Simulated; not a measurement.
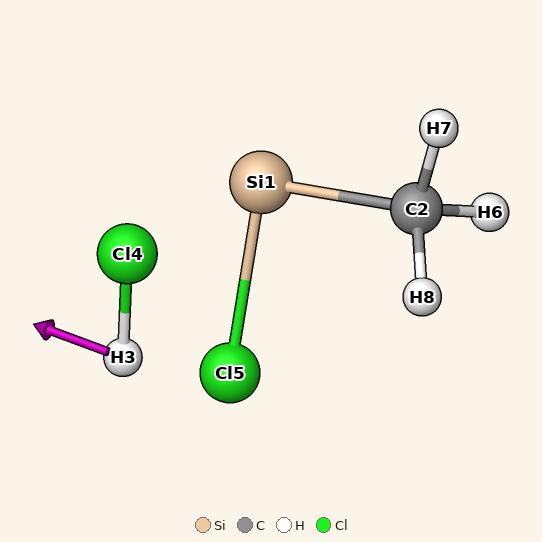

The arrows show one normal mode. Harmonic vibrations computed with RKS PBE0-D4/def2-TZVP at a stationary point of the same level.

Q: Estimate its harmonic wavenumber.

A: 177 cm⁻¹; it is mode 5 of 18 counted from the lowest.

Cost: the PBE0-D4/def2-TZVP vibrational analysis behind this (8 atoms in its input) took 99 s on 4 threads (processor not recorded). The program was a development build.
